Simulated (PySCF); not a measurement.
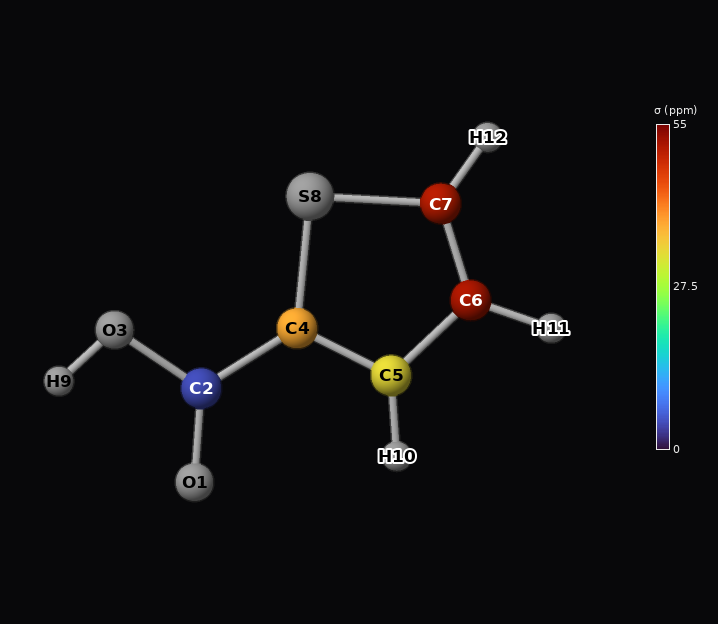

Atoms are coloured by their isotropic NMR shieldings (C only, the others grey). Geometry: a frame of a GFN2-xTB molecular-dynamics simulation, not a minimum. Method: GIAO PBE0/pcSseg-1 NMR shielding, non-relativistic, gas phase (PySCF 2.14.0).

List the isotropic NMR shieldings of the C atoms.

| atom | σ (ppm) |
| --- | --- |
| C2 | 4.6 |
| C4 | 37.9 |
| C5 | 33.3 |
| C6 | 51.2 |
| C7 | 50.7 |

The PBE0/pcSseg-1 NMR shielding run behind this (12 atoms in its input) needed 56 s of wall time on one thread (processor not recorded).
